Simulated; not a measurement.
# Geometry relaxation, with input and output: CH7Ga

- system: CH7Ga
- method: RKS PBE/def2-SVP

The input holds or restrains some coordinates. It belongs to a series of runs on one base structure; here: pulled along the bonds that form and break, towards end B. Figures and captions count atoms from 1; the log counts them from 0 in places.

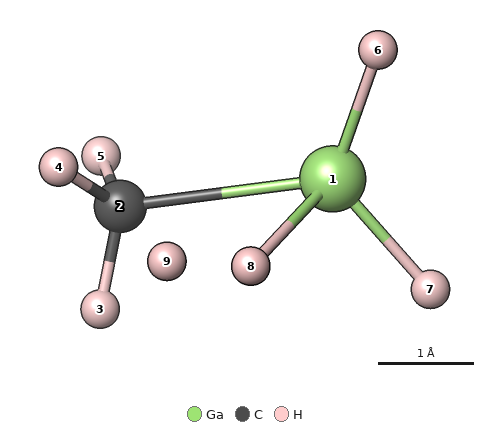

**Figure 1.** The input geometry (ball-and-stick view, seen at a tilt; atoms are numbered from 1 in the order of the input). Sticks mark near contacts.

Input:
```yaml
crystal:
  periodic: [false, false, false]
  atoms:
    - { symbol: Ga, position_ang: [0.0, 0.0, 0.0] }
    - { symbol: C, position_ang: [0.0, 0.0, 2.33] }
    - { symbol: H, position_ang: [-0.9996, -0.3092, 2.7005] }
    - { symbol: H, position_ang: [0.7676, -0.7111, 2.7005] }
    - { symbol: H, position_ang: [0.232, 1.0203, 2.7005] }
    - { symbol: H, position_ang: [1.3596, 0.0, -0.785] }
    - { symbol: H, position_ang: [-1.3596, 0.0, -0.785] }
    - { symbol: H, position_ang: [-0.2395, -1.7584, 0.5897] }
    - { symbol: H, position_ang: [-0.1908, -1.4007, 1.5733] }
basis:
  gaussian: { orbitals: def2-SVP }
hamiltonian:
  xc: pbe
relax:
  f_tol: 0.15
  max_steps: 25
  restrain:
    - { distance: [0, 7], at: 1.57, k: 30.0 }
    - { distance: [8, 1], at: 1.11, k: 30.0 }
    - { distance: [0, 1], at: 3.18, k: 30.0 }
    - { distance: [8, 7], at: 1.86, k: 30.0 }
output:
  orbitals: {}
```

Run on 1 thread of Arm Neoverse V1, 24 GiB of memory available, shared host.

Command:
```bash
dft run input.yaml --threads 1 --pin off --max-ram 2048MiB --backend cpu --events-out ev --progress --plain --runs-dir out
```

The program's output:
```
The last accepted step is kept in [file] (removed where the run ends without a failure and the disk answers)
Engine: dft, aarch64-unknown-linux-gnu
Functional definition: PBE
  parameter kappa = 0.804
  parameter beta = 0.06672455060314922
  exchange = pbe_x(kappa = kappa, mu = beta*pi^2/3)
  correlation = pbe_c(beta = beta)
919 factors; their error is unknown
mean field evaluation 1: about -53500.0252 eV, gradient 6.1e1 eV
mean field evaluation 2: about -53476.5951 eV, gradient 1.0e2 eV
mean field evaluation 4: about -53508.4661 eV, gradient 6.3e0 eV
mean field evaluation 8: about -53508.6262 eV, gradient 1.1e-1 eV
mean field evaluation 16: about -53508.5936 eV, gradient 9.1e-5 eV
mean field -53508.59358635 eV, -1966.4045448708 hartree, gradient 1.7e-5 eV, S^2 0.000000; 0 other end points of the search recorded, 0 dependent functions left out
the calculation of the forces begins
reference -53508.59362446 eV, -1966.4045462715 hartree; 22, 22 occupied and 59, 59 virtual orbitals, 919 factors
relax step   1: F+E_penalty+E_count = -53508.59358635 eV  Δ(F+E_penalty+E_count) = +0.000e0 eV  max|allowed force component| = 3.431e0 eV/Å  E_restraint = 25.73603120 eV  max|allowed force component, restraints' pulls added| = 2.643e1 eV/Å  Δτ_max = 0.0000 Å  (26 SCF iters, accepted)
  distance Ga 0 - H 7 = 1.8700 Å
  distance H 8 - C 1 = 1.6034 Å
  distance Ga 0 - C 1 = 2.3300 Å
  distance H 8 - H 7 = 1.0478 Å
these checks for a lower state are left out or cut short: starts, cluster_reference, orbital_swaps, neighbouring_geometries, increment
919 factors; their error is unknown
mean field -53507.69667318 eV, -1966.3715839200 hartree, gradient 1.4e-5 eV, S^2 0.000000; 0 other end points of the search recorded, 0 dependent functions left out
[... from here on the field's lines of each further geometry are left out, up to the last ...]
relax step   2: F+E_penalty+E_count = -53507.69667318 eV  Δ(F+E_penalty+E_count) = +8.969e-1 eV  max|allowed force component| = 2.720e0 eV/Å  E_restraint = 11.58368986 eV  max|allowed force component, restraints' pulls added| = 1.617e1 eV/Å  Δτ_max = 0.1950 Å  (33 SCF iters, accepted)
relax step   3: F+E_penalty+E_count = -53507.87104888 eV  Δ(F+E_penalty+E_count) = -1.744e-1 eV  max|allowed force component| = 2.674e0 eV/Å  E_restraint = 3.07944464 eV  max|allowed force component, restraints' pulls added| = 8.468e0 eV/Å  Δτ_max = 0.1949 Å  (32 SCF iters, accepted)
relax step   4: F+E_penalty+E_count = -53508.95638610 eV  Δ(F+E_penalty+E_count) = -1.085e0 eV  max|allowed force component| = 2.365e0 eV/Å  E_restraint = 0.28289363 eV  max|allowed force component, restraints' pulls added| = 3.089e0 eV/Å  Δτ_max = 0.1946 Å  (31 SCF iters, accepted)
relax step   5: F+E_penalty+E_count = -53510.25223751 eV  Δ(F+E_penalty+E_count) = -1.296e0 eV  max|allowed force component| = 1.080e0 eV/Å  E_restraint = 0.01757418 eV  max|allowed force component, restraints' pulls added| = 1.229e0 eV/Å  Δτ_max = 0.1950 Å  (27 SCF iters, accepted)
relax step   6: F+E_penalty+E_count = -53510.59914734 eV  Δ(F+E_penalty+E_count) = -3.469e-1 eV  max|allowed force component| = 3.013e-1 eV/Å  E_restraint = 0.00410122 eV  max|allowed force component, restraints' pulls added| = 3.004e-1 eV/Å  Δτ_max = 0.1846 Å  (26 SCF iters, accepted)
relax step   7: F+E_penalty+E_count = -53510.61130245 eV  Δ(F+E_penalty+E_count) = -1.216e-2 eV  max|allowed force component| = 3.747e-1 eV/Å  E_restraint = 0.00305709 eV  max|allowed force component, restraints' pulls added| = 3.912e-1 eV/Å  Δτ_max = 0.1456 Å  (24 SCF iters, accepted)
relax step   8: F+E_penalty+E_count = -53510.62633916 eV  Δ(F+E_penalty+E_count) = -1.504e-2 eV  max|allowed force component| = 4.657e-1 eV/Å  E_restraint = 0.01178362 eV  max|allowed force component, restraints' pulls added| = 3.717e-1 eV/Å  Δτ_max = 0.1856 Å  (25 SCF iters, accepted)
relax step   9: F+E_penalty+E_count = -53510.62709535 eV  Δ(F+E_penalty+E_count) = -7.562e-4 eV  max|allowed force component| = 3.172e-1 eV/Å  E_restraint = 0.00045459 eV  max|allowed force component, restraints' pulls added| = 2.149e-1 eV/Å  Δτ_max = 0.0491 Å  (26 SCF iters, accepted)
the calculation of the forces begins
reference -53510.63191781 eV, -1966.4794521705 hartree; 22, 22 occupied and 59, 59 virtual orbitals, 919 factors
relax step  10: F+E_penalty+E_count = -53510.63187712 eV  Δ(F+E_penalty+E_count) = -4.782e-3 eV  max|allowed force component| = 3.186e-1 eV/Å  E_restraint = 0.00311865 eV  max|allowed force component, restraints' pulls added| = 2.661e-2 eV/Å  Δτ_max = 0.0185 Å  (27 SCF iters, accepted)
  distance Ga 0 - H 7 = 1.5727 Å
  distance H 8 - C 1 = 1.1138 Å
  distance Ga 0 - C 1 = 3.1774 Å
  distance H 8 - H 7 = 1.8734 Å
919 factors; their error is unknown
mean field evaluation 96: about -53510.6319 eV, gradient 2.5e-2 eV
```

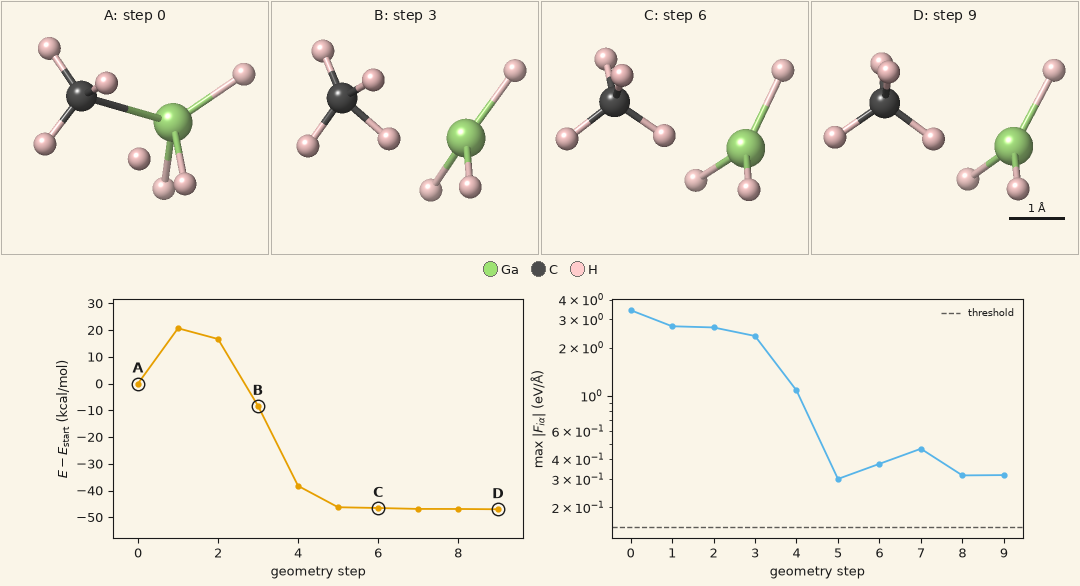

**Figure 2.** Frames of the restrained relaxation (ball-and-stick view, seen at a tilt) above the curves, on which the letters mark them (the first geometry is step 0 here and step 1 in the log).

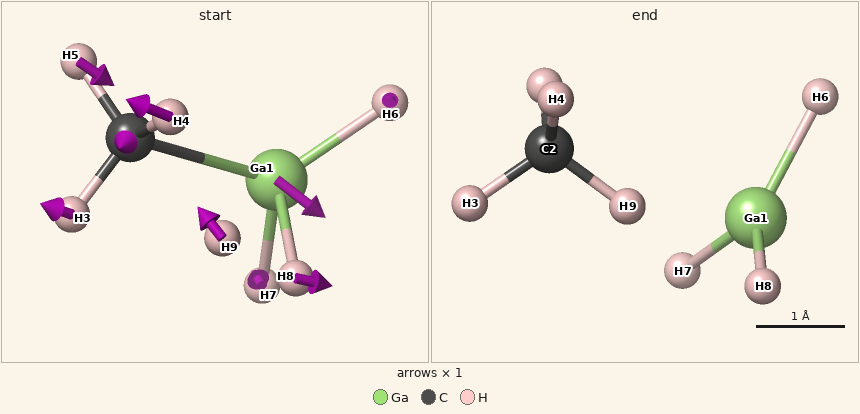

**Figure 3.** Before (left) and after (right) the restrained relaxation, at one scale (ball-and-stick view, seen at a tilt). The pink arrows give the displacements, at true length. The largest move after the best rigid fit is that of Ga1, 0.72 Å. Largest moves by element: Ga 0.72 Å, H 0.64 Å, C 0.40 Å. Among the contacts that change: Ga1–C2 2.330 → 3.177 Å, C2–H9 1.603 → 1.114 Å, Ga1–H8 1.870 → 1.573 Å, Ga1–H6 1.570 → 1.580 Å. New bonds form: C2–H9 (1.60 → 1.11 Å). Among the angles that change: H7–Ga1–H8 92.7° → 119.5°, H6–Ga1–H8 105.6° → 119.7°. The energy falls by 47.0 kcal/mol in 9 geometry steps. Largest force component: 3.4 eV/Å at the start, 0.32 eV/Å at the end. (Atoms are counted from 1 in the order of the input.)

```
mean field -53510.63187712 eV, -1966.4794506753 hartree, gradient 6.5e-6 eV, S^2 0.000000; 1 other end points of the search recorded, 0 dependent functions left out
the calculation of the forces begins
reference -53510.63191781 eV, -1966.4794521705 hartree; 22, 22 occupied and 59, 59 virtual orbitals, 919 factors
Total energy: -53510.63191781 eV, -1966.4794521705 hartree
Atom 0 at    -0.057248    -0.448695    -0.542268 Å, force     0.006226     0.074159     0.037395 eV/Å
Atom 1 at    -0.041062    -0.269598     2.630071 Å, force     0.008863     0.074035     0.035508 eV/Å
Atom 2 at    -1.013481    -0.261334     3.156257 Å, force    -0.000397     0.002041    -0.002840 eV/Å
Atom 3 at     0.762380    -0.589308     3.319898 Å, force    -0.001181     0.006158    -0.009140 eV/Å
Atom 4 at     0.184383     0.752765     2.266842 Å, force    -0.002283    -0.002748     0.001063 eV/Å
Atom 5 at     1.352816     0.179362    -0.878993 Å, force     0.004171     0.001845    -0.000558 eV/Å
Atom 6 at    -1.389666     0.343746    -0.846826 Å, force    -0.003510     0.004394     0.000378 eV/Å
Atom 7 at    -0.136434    -1.868049     0.130506 Å, force    -0.014140    -0.262710    -0.318600 eV/Å
Atom 8 at    -0.091988    -0.997989     1.789013 Å, force     0.002251     0.102826     0.256795 eV/Å
Dipole moment:     0.000538    -0.006013     0.090639 e Å
```

Trajectory as extended XYZ (Å, eV, eV/Å), 10 frames, from step=1 to step=10:
```
9
Properties=species:S:1:pos:R:3:forces:R:3 step=1 energy=-53508.59359
Ga    0.0000    0.0000    0.0000   -0.1186  -0.3750   1.8225
C     0.0000    0.0000    2.3300   -0.0705   0.7874  -1.0894
H    -0.9996   -0.3092    2.7005   -0.0442   0.1933   0.1183
H     0.7676   -0.7111    2.7005    0.2050   0.2097   0.2124
H     0.2320    1.0203    2.7005    0.0101  -0.1120   0.1452
H     1.3596    0.0000   -0.7850    0.2177  -0.0514   0.2601
H    -1.3596    0.0000   -0.7850   -0.2242   0.1479   0.2406
H    -0.2395   -1.7584    0.5897   -0.0064  -0.4613   1.7208
H    -0.1908   -1.4007    1.5733    0.0311  -0.3385  -3.4305
9
Properties=species:S:1:pos:R:3:forces:R:3 step=2 energy=-53507.69667
Ga   -0.0083   -0.0688   -0.1326   -0.0915  -1.5879   1.9075
C    -0.0073   -0.0476    2.4390   -0.2715   0.3602  -1.9755
H    -1.0143   -0.3147    2.7122   -0.8729  -0.0868   1.1791
H     0.7806   -0.7227    2.7139    0.9968  -0.4937   1.4511
H     0.2312    1.0154    2.7046   -0.0103  -0.4909  -0.4683
H     1.3690   -0.0014   -0.7886    0.6995   0.1799   0.1344
H    -1.3711    0.0008   -0.7898   -0.9047   0.4864  -0.0278
H    -0.2374   -1.7480    0.4471    0.1640  -0.1202   0.5198
H    -0.1727   -1.2721    1.7187    0.2907   1.7531  -2.7203
9
Properties=species:S:1:pos:R:3:forces:R:3 step=3 energy=-53507.87105
Ga   -0.0172   -0.1700   -0.2716    0.0297  -2.2941   1.2072
C    -0.0178   -0.0982    2.5484   -0.1201   0.1724  -1.9299
H    -1.0363   -0.3208    2.7458   -1.4139  -0.2519   2.0677
H     0.8017   -0.7379    2.7536    1.3862  -0.8156   2.4460
H     0.2302    1.0027    2.6879   -0.1204  -1.0209  -1.1774
H     1.3869    0.0057   -0.7875    0.9231   0.5433   0.0083
H    -1.3950    0.0147   -0.7935   -1.3151   0.9531  -0.2703
H    -0.2310   -1.7382    0.3064    0.2906   0.0394  -0.2543
H    -0.1517   -1.1171    1.8350    0.3399   2.6743  -2.0974
9
Properties=species:S:1:pos:R:3:forces:R:3 step=4 energy=-53508.95639
Ga   -0.0220   -0.3012   -0.4153   -0.0554  -1.3517   0.5303
C    -0.0248   -0.1335    2.6314    0.0805   0.0399  -1.2553
H    -1.0694   -0.3271    2.8362   -0.5689  -0.1019   2.0593
H     0.8334   -0.7562    2.8580    0.4983  -0.2274   2.3648
H     0.2258    0.9710    2.6354   -0.1667  -1.0226  -1.0083
H     1.4204    0.0368   -0.7877    0.4866   0.5269  -0.0570
H    -1.4413    0.0638   -0.8045   -0.6919   0.8974  -0.2492
H    -0.2171   -1.7492    0.2115    0.2337  -0.4477  -0.1156
H    -0.1353   -0.9635    1.8593    0.1837   1.6871  -2.2691
9
Properties=species:S:1:pos:R:3:forces:R:3 step=5 energy=-53510.25224
Ga   -0.0355   -0.4253   -0.5167   -0.0958  -0.2905   0.2299
C    -0.0278   -0.1589    2.6365   -0.0253  -0.9447  -0.5550
H    -1.0616   -0.3286    3.0120    0.5091   0.0957   0.8388
H     0.8248   -0.7494    3.0527   -0.5264   0.4246   0.9015
H     0.2170    0.9268    2.5746   -0.0790  -0.4551  -0.4466
H     1.4337    0.0871   -0.7885   -0.1864   0.1700  -0.0474
H    -1.4686    0.1556   -0.8220    0.1376   0.3689  -0.1240
H    -0.1932   -1.8430    0.1465    0.1356  -0.4486  -0.1744
H    -0.1191   -0.8235    1.7293    0.1306   1.0796  -0.6228
9
Properties=species:S:1:pos:R:3:forces:R:3 step=6 energy=-53510.59915
Ga   -0.0610   -0.4892   -0.5257    0.0499  -0.1148  -0.0762
C    -0.0360   -0.2202    2.6346    0.0057   0.0145  -0.0297
H    -1.0182   -0.3299    3.1229   -0.0627  -0.0404   0.0961
H     0.7581   -0.7132    3.2210    0.0062  -0.0615   0.0740
H     0.2038    0.8479    2.5293    0.0374   0.1968  -0.0779
H     1.3341    0.1214   -0.8956    0.1594   0.0741   0.0019
H    -1.3838    0.2599   -0.8848   -0.2116   0.1388  -0.0174
H    -0.1390   -1.8941    0.1736   -0.0055  -0.2985  -0.2722
H    -0.0881   -0.7417    1.6491    0.0212   0.0909   0.3013
9
Properties=species:S:1:pos:R:3:forces:R:3 step=7 energy=-53510.61130
Ga   -0.0607   -0.5000   -0.5629    0.0234   0.2772   0.2866
C    -0.0396   -0.2298    2.6075    0.0145   0.0106   0.1433
H    -1.0200   -0.2878    3.1145   -0.0085   0.0284   0.0251
H     0.7473   -0.6556    3.2565    0.0180   0.0246   0.0621
H     0.2043    0.8266    2.3854   -0.0190  -0.0524  -0.0887
H     1.3580    0.1571   -0.8316   -0.0871  -0.0584  -0.0942
H    -1.4051    0.3122   -0.7835    0.0742  -0.0656  -0.1004
H    -0.1292   -1.9068    0.1380   -0.0191  -0.3276  -0.3747
H    -0.0854   -0.8750    1.7007    0.0036   0.1631   0.1409
9
Properties=species:S:1:pos:R:3:forces:R:3 step=8 energy=-53510.62634
Ga   -0.0600   -0.4439   -0.5447   -0.0142   0.1455  -0.0265
C    -0.0390   -0.2684    2.6320    0.1267  -0.0701   0.1096
H    -1.0168   -0.2532    3.1601    0.1102   0.0460  -0.1575
H     0.7499   -0.5905    3.3561   -0.1794   0.1761  -0.2990
H     0.1963    0.7555    2.2461   -0.0558  -0.3362   0.1441
H     1.3536    0.1879   -0.8941   -0.0796  -0.0285   0.0311
H    -1.4014    0.3514   -0.8549    0.1067  -0.0619   0.0403
H    -0.1311   -1.8691    0.1195   -0.0200  -0.2344  -0.3078
H    -0.0818   -1.0288    1.8044    0.0054   0.3634   0.4657
9
Properties=species:S:1:pos:R:3:forces:R:3 step=9 energy=-53510.62710
Ga   -0.0592   -0.4501   -0.5423    0.0048   0.0932  -0.0041
C    -0.0397   -0.2681    2.6315    0.0415   0.1026   0.1876
H    -1.0171   -0.2638    3.1518    0.0339   0.0162  -0.0413
H     0.7550   -0.6035    3.3292   -0.0585   0.0521  -0.0891
H     0.1942    0.7571    2.2798   -0.0051  -0.0221   0.0319
H     1.3481    0.1797   -0.8919   -0.0039  -0.0043   0.0112
H    -1.3931    0.3387   -0.8570    0.0078  -0.0072   0.0140
H    -0.1329   -1.8645    0.1399   -0.0162  -0.2690  -0.3172
H    -0.0856   -0.9846    1.7835   -0.0044   0.0386   0.2070
9
Properties=species:S:1:pos:R:3:forces:R:3 step=10 energy=-53510.63188
Ga   -0.0572   -0.4487   -0.5423    0.0062   0.0742   0.0374
C    -0.0411   -0.2696    2.6301    0.0089   0.0740   0.0355
H    -1.0135   -0.2613    3.1563   -0.0004   0.0020  -0.0028
H     0.7624   -0.5893    3.3199   -0.0012   0.0062  -0.0091
H     0.1844    0.7528    2.2668   -0.0023  -0.0027   0.0011
H     1.3528    0.1794   -0.8790    0.0042   0.0018  -0.0006
H    -1.3897    0.3437   -0.8468   -0.0035   0.0044   0.0004
H    -0.1364   -1.8680    0.1305   -0.0141  -0.2627  -0.3186
H    -0.0920   -0.9980    1.7890    0.0023   0.1028   0.2568
```

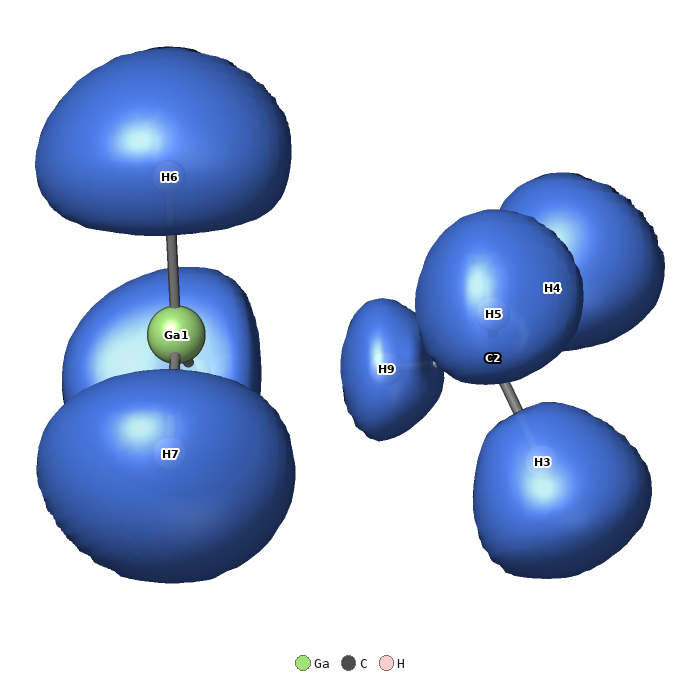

**Figure 4.** Isosurface of the electron localisation function at 0.9 (blue), seen at a tilt. Core shells and regions of very low density are left out. Profiles from the grid: Ga1···H9 (2.40 Å): the ELF is only about 0.10 between them; a non-bonded, intermolecular contact. C–H (1.11 Å): the ELF climbs to about 1 towards the hydrogen, as it does in any bond to H; a covalent bond by its length.

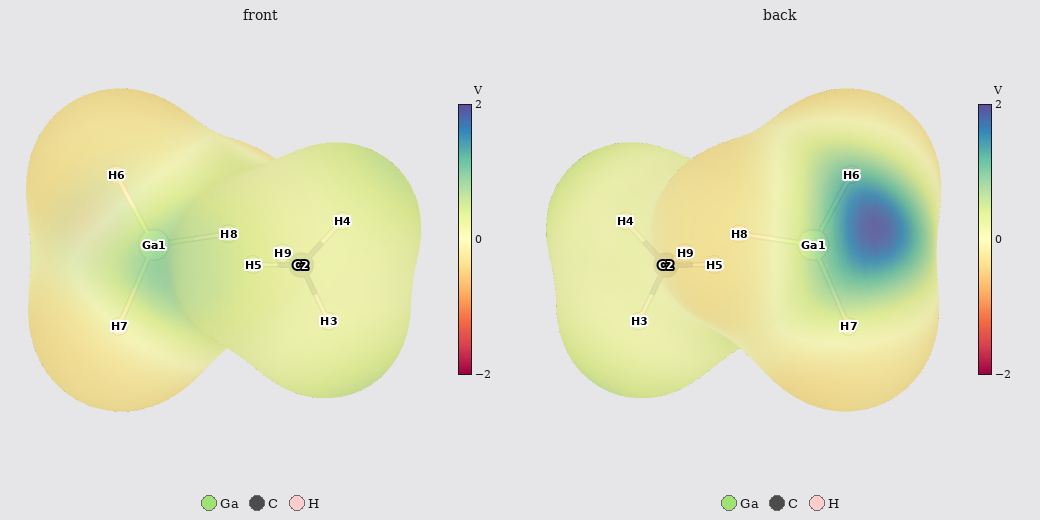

**Figure 5.** The electrostatic potential painted on the density surface at 0.001 e/bohr³, seen at a tilt and from behind; the colour scale runs from red (negative) to blue (positive). A positive charge is drawn to the negative regions and a negative charge to the positive ones.

Results in brief:

| quantity | value |
| --- | --- |
| outcome | converged under the restraints of the input |
| total energy | −53510.6319 eV |
| mean-field energy | −53510.6319 eV |
| largest force (length of the vector) at the end, held atoms and coordinates included | 0.413 eV/Å |
| wall time | 21 s |
| peak memory | 0.094 GiB |
